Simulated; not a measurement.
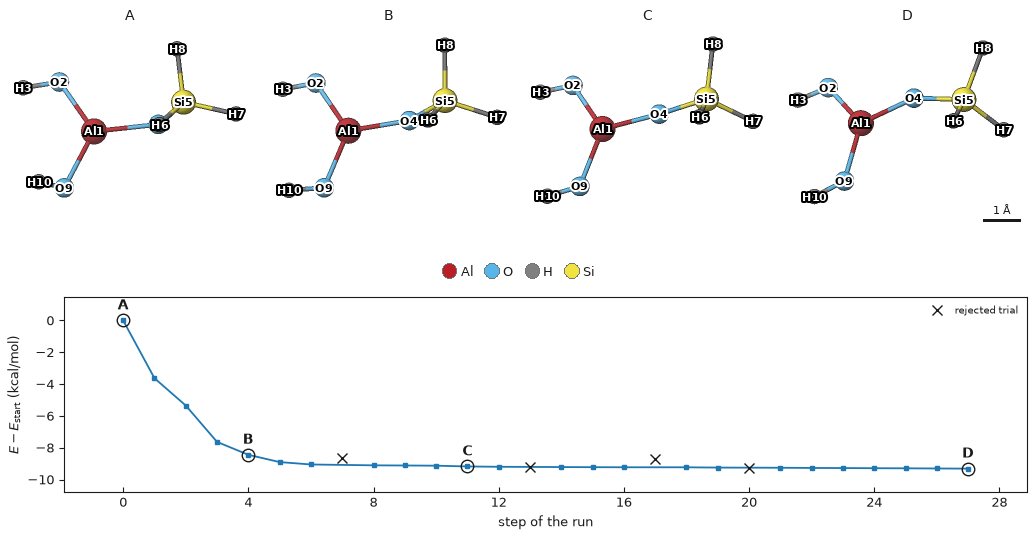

Frames of a relaxation of AlSiH₅O₃, marked on the history of the run. Style: ball-and-stick. Shown at a tilt.

The run prepares the start of a later molecular dynamics calculation, from a guessed geometry.

Method: RKS PBE-D4/6-31G*. (no spin polarisation; force threshold 0.02 eV/Å; at most 40 steps)

> Describe the path.

The energy falls by 9.31 kcal/mol in 23 accepted moves (27 points after the start). The largest force component goes from 1.3 to 0.013 eV/Å. The line search rejected the trial steps at points 7, 13, 17, 20 of the run, counted from 0. The forces were under the threshold at step 11 (counted from 0), but the run went on from there. The atom that moves furthest after the best rigid fit is O4 (1.09 Å). Largest moves by element: O 1.09 Å, H 0.83 Å, Al 0.45 Å, Si 0.17 Å. Near-neighbour distances that change, for instance: Al1–O4 1.780 → 1.703 Å, Al1–O2 1.780 → 1.720 Å, Si5–H6 1.460 → 1.504 Å, O2–H3 1.010 → 0.972 Å. Bond angles that change, for instance: Al1–O4–Si5 125.0° → 152.5°, Al1–O9–H10 109.5° → 120.4°, Al1–O2–H3 109.5° → 119.8°. Among other motions, groups turn about Al1–O4 by about 90°, O4–Si5 by about 85°, Al1–O9 by about 65°. The run took 96 s on 1 thread of Arm Neoverse V1, on a shared host, peak memory 0.13 GiB. From step 0 to 4: H10 moves most (0.51 Å), energy −8.44 kcal/mol. From step 4 to 11: O4 moves most (0.48 Å), energy −0.73 kcal/mol. From step 11 to 27: O4 moves most (0.46 Å), energy −0.14 kcal/mol.
